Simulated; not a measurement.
# Electronic density of states of amorphous Ta₂O₅ at 7.20 g/cm³ by PBEsol, PBE, r²SCAN and HSE06

Amorphous Ta₂O₅ at 7.20 g/cm³. The cell has 77 atoms. It was melted and quenched with a machine-learned potential, then relaxed with PBE. The same atoms were then run with PBEsol, PBE, r²SCAN and HSE06, each at the Γ point alone. Each curve has its zero at its own highest filled level.

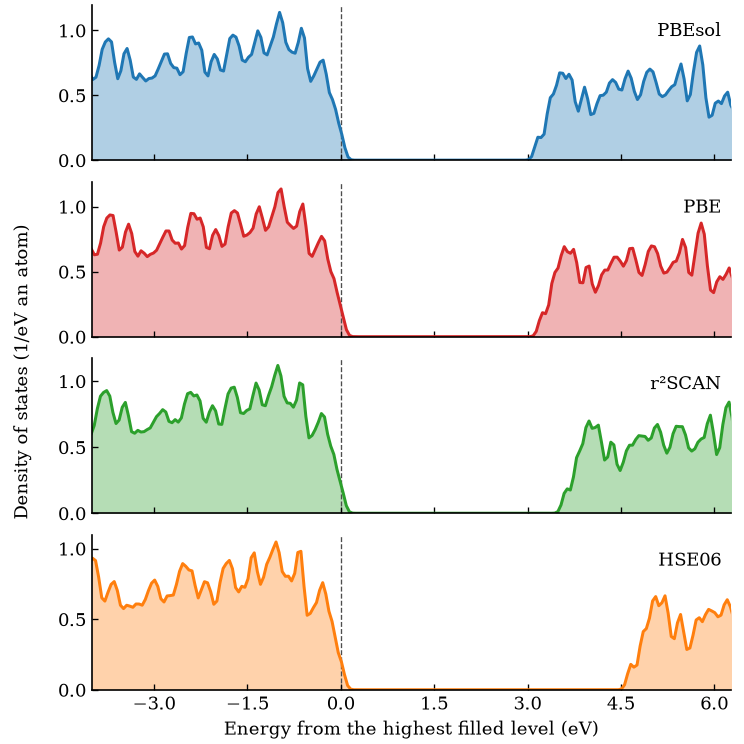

| functional | gap (eV) |
| --- | --- |
| PBEsol | 3.18 |
| PBE | 3.24 |
| r²SCAN | 3.62 |
| HSE06 | 4.66 |

From PBEsol to HSE06 the gap grows by 1.48 eV, from 3.18 to 4.66 eV. Spin–orbit coupling is left out.

Unless a measurement is named, the values are calculated.

Measured cost of the runs behind these results (SCF and DOS, Ta2O5, 77 atoms, k-mesh 1×1×1), all on 4 threads of Arm Neoverse V1, shared host:

| level | cutoff | wall time |
| --- | --- | --- |
| PBE | 420 eV | 23 s |
| HSE06 | 420 eV | 5.5 min |
| r2SCAN | 500 eV | 49 s |
| PBEsol | 420 eV | 19 s |
